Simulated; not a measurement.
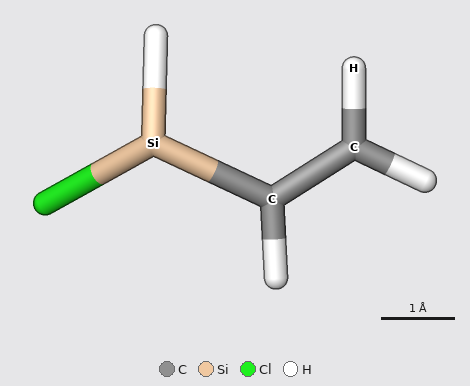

Fig. 1: The structure as given in the input (stick view, seen at an oblique angle). Bond lengths as drawn: Cl–Si 2.06 Å, C–C 1.33 Å, C–H 1.09 Å, C–Si 1.84 Å and H–Si 1.49 Å.

**Geometry relaxation of C2H4ClSi**

- system: C2H4ClSi, multiplicity 2
- method: B3LYP/def2-SVP, UKS

The geometry comes from this level: PBE0-D4/def2-TZVP. Figures and captions count atoms from 1; the log counts them from 0 in places.

Input file
```yaml
crystal:
  periodic: [false, false, false]
  atoms:
    - {symbol: C, position_ang: [0.647000, 1.027000, -0.659700]}
    - {symbol: C, position_ang: [0.628500, -0.066700, 0.105400]}
    - {symbol: Si, position_ang: [-0.903600, -0.642600, 0.947100]}
    - {symbol: Cl, position_ang: [-1.031600, -2.697900, 0.941300]}
    - {symbol: H, position_ang: [-0.256900, 1.588200, -0.880600]}
    - {symbol: H, position_ang: [1.563900, 1.404900, -1.102500]}
    - {symbol: H, position_ang: [1.561300, -0.591000, 0.301600]}
    - {symbol: H, position_ang: [-2.116300, -0.079100, 0.291500]}
basis:
  gaussian:
    orbitals: def2-SVP
relax: {}
magnetization:
  spin_polarized: true
  initial_magnetization: 1
hamiltonian:
  xc: {name: B3LYP}
```

Run on 1 thread of Arm Neoverse V1, 24 GiB of memory available, shared host.

Command:
```bash
dft run in.yaml --threads 1 --pin off --max-ram 3480MiB --events-out events.jsonl --progress --plain --runs-dir runs
```

The program's output
```
The last accepted step is kept in runs//last_step.txt (removed where the run ends without a failure and the disk answers)
Functional definition: B3LYP
  name "B3LYP"
  parameter a0 = 0.2
  parameter ax = 0.72
  parameter ac = 0.81
  exchange = (1 - a0 - ax)*slater_x + ax*b88_x + a0*exact_x
  correlation = (1 - ac)*vwn_rpa_c + ac*lyp_c
899 factors; integrals over basis functions are off by at most 2.8e-4 eV
mean field evaluation 1: about -22520.9426 eV, gradient 4.1e1 eV
mean field evaluation 2: about -22479.9863 eV, gradient 8.4e1 eV
mean field evaluation 4: about -22531.6259 eV, gradient 4.5e0 eV
mean field evaluation 8: about -22531.7726 eV, gradient 1.5e-1 eV
mean field evaluation 16: about -22531.7729 eV, gradient 6.4e-4 eV
mean field -22531.77288356 eV, -828.0273808865 hartree, gradient 6.5e-5 eV, S^2 0.755200; 0 other end points of the search recorded, 0 dependent functions left out
the calculation of the forces begins
reference -22531.77311437 eV, -828.0273893689 hartree; 24, 23 occupied and 60, 61 virtual orbitals, 899 factors
relax step   1: F+E_penalty+E_count = -22531.77288356 eV  Δ(F+E_penalty+E_count) = +0.000e0 eV  max|allowed force component| = 5.757e-1 eV/Å  Δτ_max = 0.0000 Å  (32 SCF iters, accepted)
these checks for a lower state are left out or cut short: starts, cluster_reference, orbital_swaps, neighbouring_geometries, increment
899 factors; integrals over basis functions are off by at most 2.9e-4 eV
mean field -22531.79339716 eV, -828.0281347476 hartree, gradient 7.1e-5 eV, S^2 0.755561; 0 other end points of the search recorded, 0 dependent functions left out
the calculation of the forces begins
reference -22531.79362908 eV, -828.0281432706 hartree; 24, 23 occupied and 60, 61 virtual orbitals, 899 factors
relax step   2: F+E_penalty+E_count = -22531.79339716 eV  Δ(F+E_penalty+E_count) = -2.051e-2 eV  max|allowed force component| = 1.397e-1 eV/Å  Δτ_max = 0.0477 Å  (32 SCF iters, accepted)
these checks for a lower state are left out or cut short: starts, cluster_reference, orbital_swaps, neighbouring_geometries, increment
899 factors; integrals over basis functions are off by at most 3.0e-4 eV
mean field -22531.79396273 eV, -828.0281555317 hartree, gradient 6.9e-5 eV, S^2 0.755535; 0 other end points of the search recorded, 0 dependent functions left out
the calculation of the forces begins
reference -22531.79419474 eV, -828.0281640581 hartree; 24, 23 occupied and 60, 61 virtual orbitals, 899 factors
relax step   3: F+E_penalty+E_count = -22531.79396273 eV  Δ(F+E_penalty+E_count) = -5.656e-4 eV  max|allowed force component| = 8.294e-2 eV/Å  Δτ_max = 0.0262 Å  (32 SCF iters, accepted)
these checks for a lower state are left out or cut short: starts, cluster_reference, orbital_swaps, neighbouring_geometries, increment
899 factors; integrals over basis functions are off by at most 3.0e-4 eV
mean field evaluation 32: about -22531.7934 eV, gradient 4.9e-1 eV
mean field -22531.79521814 eV, -828.0282016674 hartree, gradient 2.4e-5 eV, S^2 0.755523; 0 other end points of the search recorded, 0 dependent functions left out
the calculation of the forces begins
reference -22531.79545028 eV, -828.0282101984 hartree; 24, 23 occupied and 60, 61 virtual orbitals, 899 factors
relax step   4: F+E_penalty+E_count = -22531.79521814 eV  Δ(F+E_penalty+E_count) = -1.255e-3 eV  max|allowed force component| = 3.599e-2 eV/Å  Δτ_max = 0.0159 Å  (30 SCF iters, accepted)
these checks for a lower state are left out or cut short: starts, cluster_reference, orbital_swaps, neighbouring_geometries, increment
899 factors; integrals over basis functions are off by at most 3.0e-4 eV
mean field -22531.79541706 eV, -828.0282089774 hartree, gradient 2.5e-5 eV, S^2 0.755498; 0 other end points of the search recorded, 0 dependent functions left out
the calculation of the forces begins
reference -22531.79564915 eV, -828.0282175066 hartree; 24, 23 occupied and 60, 61 virtual orbitals, 899 factors
relax step   5: F+E_penalty+E_count = -22531.79541706 eV  Δ(F+E_penalty+E_count) = -1.989e-4 eV  max|allowed force component| = 1.614e-2 eV/Å  Δτ_max = 0.0064 Å  (29 SCF iters, accepted)
these checks for a lower state are left out or cut short: starts, cluster_reference, orbital_swaps, neighbouring_geometries, increment
899 factors; integrals over basis functions are off by at most 3.0e-4 eV
mean field -22531.79549921 eV, -828.0282119963 hartree, gradient 1.2e-5 eV, S^2 0.755492; 0 other end points of the search recorded, 0 dependent functions left out
the calculation of the forces begins
reference -22531.79573130 eV, -828.0282205257 hartree; 24, 23 occupied and 60, 61 virtual orbitals, 899 factors
relax step   6: F+E_penalty+E_count = -22531.79549921 eV  Δ(F+E_penalty+E_count) = -8.215e-5 eV  max|allowed force component| = 1.001e-2 eV/Å  Δτ_max = 0.0044 Å  (28 SCF iters, accepted)
these checks for a lower state are left out or cut short: starts, cluster_reference, orbital_swaps, neighbouring_geometries, increment
899 factors; integrals over basis functions are off by at most 3.0e-4 eV
mean field -22531.79560954 eV, -828.0282160510 hartree, gradient 1.7e-5 eV, S^2 0.755515; 0 other end points of the search recorded, 0 dependent functions left out
the calculation of the forces begins
reference -22531.79584164 eV, -828.0282245805 hartree; 24, 23 occupied and 60, 61 virtual orbitals, 899 factors
relax step   7: F+E_penalty+E_count = -22531.79560954 eV  Δ(F+E_penalty+E_count) = -1.103e-4 eV  max|allowed force component| = 1.447e-2 eV/Å  Δτ_max = 0.0123 Å  (30 SCF iters, accepted)
these checks for a lower state are left out or cut short: starts, cluster_reference, orbital_swaps, neighbouring_geometries, increment
899 factors; integrals over basis functions are off by at most 3.0e-4 eV
mean field -22531.79564669 eV, -828.0282174163 hartree, gradient 1.2e-5 eV, S^2 0.755575; 0 other end points of the search recorded, 0 dependent functions left out
the calculation of the forces begins
reference -22531.79587880 eV, -828.0282259461 hartree; 24, 23 occupied and 60, 61 virtual orbitals, 899 factors
relax step   8: F+E_penalty+E_count = -22531.79564669 eV  Δ(F+E_penalty+E_count) = -3.715e-5 eV  max|allowed force component| = 1.414e-2 eV/Å  Δτ_max = 0.0075 Å  (31 SCF iters, accepted)
these checks for a lower state are left out or cut short: starts, cluster_reference, orbital_swaps, neighbouring_geometries, increment
899 factors; integrals over basis functions are off by at most 2.9e-4 eV
mean field evaluation 64: about -22531.7957 eV, gradient 3.7e-4 eV
mean field -22531.79566546 eV, -828.0282181062 hartree, gradient 1.1e-5 eV, S^2 0.755638; 0 other end points of the search recorded, 0 dependent functions left out
the calculation of the forces begins
reference -22531.79589755 eV, -828.0282266351 hartree; 24, 23 occupied and 60, 61 virtual orbitals, 899 factors
relax step   9: F+E_penalty+E_count = -22531.79566546 eV  Δ(F+E_penalty+E_count) = -1.877e-5 eV  max|allowed force component| = 5.050e-3 eV/Å  Δτ_max = 0.0066 Å  (30 SCF iters, accepted)
```

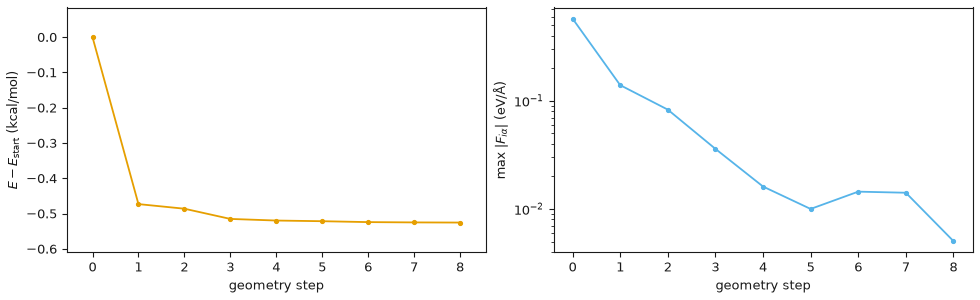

Fig. 2: Progress of the relaxation, step by step (the first geometry is step 0 here and step 1 in the log).

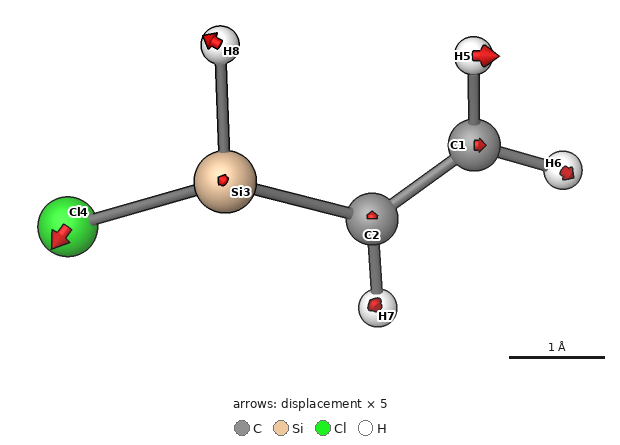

Fig. 3: The starting structure with the displacements as red arrows, magnified 5 times (ball-and-stick view, seen at a tilt). The two geometries are laid on each other by the best rigid fit. After 8 geometry steps the energy has fallen by 0.53 kcal/mol. Largest force component: 0.58 eV/Å at the start, 0.005 eV/Å at the end. The largest moves after the best rigid fit, 0.062 Å, are those of Cl4 and H5. Largest moves by element: Cl 0.062 Å, H 0.062 Å, C 0.027 Å, Si 0.021 Å. Among the contacts that change: Si3–Cl4 2.059 → 2.090 Å, C2–Si3 1.841 → 1.858 Å, C1–C2 1.335 → 1.346 Å, C1–H5 1.087 → 1.096 Å. (Atoms are counted from 1 in the order of the input.)

```
899 factors; integrals over basis functions are off by at most 2.9e-4 eV
mean field -22531.79566546 eV, -828.0282181062 hartree, gradient 1.1e-5 eV, S^2 0.755638; 1 other end points of the search recorded, 0 dependent functions left out
the calculation of the forces begins
reference -22531.79589755 eV, -828.0282266351 hartree; 24, 23 occupied and 60, 61 virtual orbitals, 899 factors
Total energy: -22531.79589755 eV, -828.0282266351 hartree
Atom 0 at     0.660850     1.050113    -0.663899 Å, force     0.000650     0.002425    -0.001077 eV/Å
Atom 1 at     0.615916    -0.062393     0.091993 Å, force    -0.000888    -0.004878     0.003359 eV/Å
Atom 2 at    -0.923806    -0.647026     0.951319 Å, force    -0.000857     0.000076    -0.005050 eV/Å
Atom 3 at    -1.020148    -2.734912     0.989291 Å, force     0.000786     0.000535     0.001176 eV/Å
Atom 4 at    -0.234196     1.645678    -0.879152 Å, force     0.001048    -0.001678     0.000931 eV/Å
Atom 5 at     1.595423     1.412118    -1.107281 Å, force    -0.001531     0.000324     0.000007 eV/Å
Atom 6 at     1.547607    -0.612104     0.279387 Å, force    -0.001119     0.001937    -0.000746 eV/Å
Atom 7 at    -2.149345    -0.108675     0.282444 Å, force     0.001911     0.001260     0.001400 eV/Å
Dipole moment:     0.145108     0.348675    -0.102968 e Å
```

Trajectory as extended XYZ (Å, eV, eV/Å), 9 frames, from step=1 to step=9
```
8
Properties=species:S:1:pos:R:3:forces:R:3 step=1 energy=-22531.77288
C     0.6470    1.0270   -0.6597    0.0523   0.2463  -0.1773
C     0.6285   -0.0667    0.1054   -0.0776  -0.2193   0.1624
Si   -0.9036   -0.6426    0.9471   -0.1520   0.3088   0.2113
Cl   -1.0316   -2.6979    0.9413   -0.0398  -0.5757   0.0287
H    -0.2569    1.5882   -0.8806   -0.2735   0.2016  -0.0828
H     1.5639    1.4049   -1.1025    0.2914   0.1343  -0.1555
H     1.5613   -0.5910    0.3016    0.2885  -0.1693   0.0651
H    -2.1163   -0.0791    0.2915   -0.0893   0.0732  -0.0519
8
Properties=species:S:1:pos:R:3:forces:R:3 step=2 energy=-22531.79340
C     0.6529    1.0408   -0.6636    0.0068   0.0097  -0.0240
C     0.6271   -0.0601    0.1070    0.0104  -0.0517  -0.0523
Si   -0.9110   -0.6543    0.9467   -0.0879   0.0065   0.1397
Cl   -1.0416   -2.7400    0.9614    0.0078   0.0035  -0.0230
H    -0.2525    1.6119   -0.8888   -0.0666   0.0506  -0.0205
H     1.5775    1.4126   -1.1139    0.0773   0.0394  -0.0125
H     1.5639   -0.5925    0.3020    0.0809  -0.0376   0.0164
H    -2.1240   -0.0756    0.2933   -0.0287  -0.0205  -0.0238
8
Properties=species:S:1:pos:R:3:forces:R:3 step=3 energy=-22531.79396
C     0.6538    1.0374   -0.6737    0.0279   0.0222   0.0726
C     0.6226   -0.0712    0.0904    0.0411   0.0829   0.0107
Si   -0.9133   -0.6481    0.9582   -0.0198  -0.0775  -0.0509
Cl   -1.0399   -2.7373    0.9655   -0.0014   0.0343   0.0165
H    -0.2511    1.6156   -0.8974    0.0111  -0.0164  -0.0109
H     1.5882    1.4275   -1.0953   -0.0329  -0.0441  -0.0293
H     1.5639   -0.5972    0.2982   -0.0135  -0.0042  -0.0203
H    -2.1319   -0.0840    0.2982   -0.0126   0.0028   0.0117
8
Properties=species:S:1:pos:R:3:forces:R:3 step=4 energy=-22531.79522
C     0.6562    1.0443   -0.6642    0.0067  -0.0313  -0.0345
C     0.6245   -0.0643    0.0987    0.0209   0.0360  -0.0033
Si   -0.9148   -0.6500    0.9556   -0.0240  -0.0288  -0.0005
Cl   -1.0398   -2.7378    0.9651    0.0088   0.0161   0.0034
H    -0.2494    1.6183   -0.8945    0.0096   0.0113   0.0183
H     1.5864    1.4183   -1.1082   -0.0135  -0.0056   0.0165
H     1.5634   -0.5978    0.2963   -0.0054   0.0005  -0.0017
H    -2.1342   -0.0882    0.2953   -0.0032   0.0017   0.0019
8
Properties=species:S:1:pos:R:3:forces:R:3 step=5 energy=-22531.79542
C     0.6561    1.0430   -0.6665    0.0062   0.0007   0.0040
C     0.6242   -0.0629    0.0999    0.0034   0.0080  -0.0161
Si   -0.9162   -0.6504    0.9543   -0.0157  -0.0056   0.0136
Cl   -1.0374   -2.7376    0.9665    0.0073   0.0048  -0.0004
H    -0.2474    1.6224   -0.8900    0.0008   0.0021  -0.0016
H     1.5865    1.4159   -1.1099   -0.0012  -0.0035   0.0030
H     1.5623   -0.5980    0.2961    0.0003  -0.0047  -0.0006
H    -2.1359   -0.0896    0.2937   -0.0012  -0.0019  -0.0018
8
Properties=species:S:1:pos:R:3:forces:R:3 step=6 energy=-22531.79550
C     0.6568    1.0436   -0.6663    0.0024   0.0023   0.0056
C     0.6229   -0.0627    0.0992   -0.0038   0.0052  -0.0100
Si   -0.9181   -0.6498    0.9545   -0.0014   0.0012   0.0051
Cl   -1.0334   -2.7370    0.9685    0.0029   0.0006   0.0005
H    -0.2454    1.6256   -0.8889    0.0026   0.0001  -0.0010
H     1.5879    1.4147   -1.1097    0.0001  -0.0025   0.0008
H     1.5600   -0.6000    0.2942   -0.0023  -0.0033   0.0001
H    -2.1384   -0.0915    0.2926   -0.0005  -0.0035  -0.0011
8
Properties=species:S:1:pos:R:3:forces:R:3 step=7 energy=-22531.79561
C     0.6589    1.0465   -0.6654   -0.0040   0.0038   0.0040
C     0.6195   -0.0620    0.0967   -0.0126  -0.0034   0.0027
Si   -0.9218   -0.6482    0.9543    0.0145   0.0085  -0.0123
Cl   -1.0256   -2.7357    0.9764   -0.0004  -0.0042   0.0029
H    -0.2397    1.6356   -0.8846    0.0056  -0.0036   0.0011
H     1.5917    1.4121   -1.1095    0.0005  -0.0003  -0.0007
H     1.5540   -0.6057    0.2877   -0.0063   0.0007   0.0005
H    -2.1447   -0.0998    0.2884    0.0027  -0.0015   0.0018
8
Properties=species:S:1:pos:R:3:forces:R:3 step=8 energy=-22531.79565
C     0.6599    1.0484   -0.6646   -0.0024   0.0028  -0.0009
C     0.6174   -0.0623    0.0941   -0.0095  -0.0054   0.0068
Si   -0.9233   -0.6479    0.9526    0.0141   0.0074  -0.0093
Cl   -1.0219   -2.7358    0.9830   -0.0023   0.0005   0.0007
H    -0.2368    1.6408   -0.8822    0.0044  -0.0032   0.0019
H     1.5938    1.4119   -1.1082   -0.0012   0.0004   0.0006
H     1.5505   -0.6090    0.2836   -0.0052   0.0017  -0.0008
H    -2.1473   -0.1033    0.2857    0.0021  -0.0040   0.0011
8
Properties=species:S:1:pos:R:3:forces:R:3 step=9 energy=-22531.79567
C     0.6609    1.0501   -0.6639    0.0006   0.0024  -0.0011
C     0.6159   -0.0624    0.0920   -0.0009  -0.0049   0.0034
Si   -0.9238   -0.6470    0.9513   -0.0009   0.0001  -0.0050
Cl   -1.0201   -2.7349    0.9893    0.0008   0.0005   0.0012
H    -0.2342    1.6457   -0.8792    0.0010  -0.0017   0.0009
H     1.5954    1.4121   -1.1073   -0.0015   0.0003   0.0000
H     1.5476   -0.6121    0.2794   -0.0011   0.0019  -0.0007
H    -2.1493   -0.1087    0.2824    0.0019   0.0013   0.0014
```

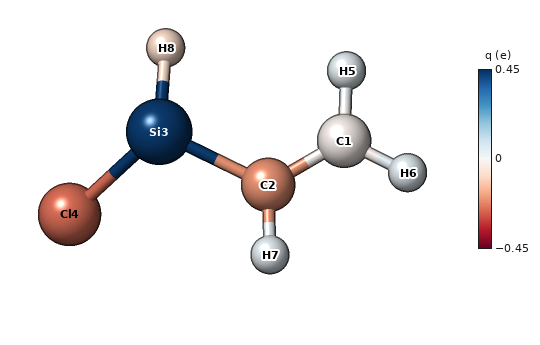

Fig. 4: Mulliken charges, as the colour of each atom (ball-and-stick view, seen at a tilt; atoms are numbered from 1 in the order of the input). By element: C −0.20 to −0.02, Si +0.43, Cl −0.25 and H −0.08 to +0.04 e.

Summary

```csv
quantity,value
outcome,converged
total energy,−828.028227 hartree
basis functions,84
largest force,0.006 eV/Å
⟨S²⟩,0.756
SCF solution under orbital rotations,stable
dipole moment,1.88 D
wall time,52 s
peak memory,0.22 GiB
```
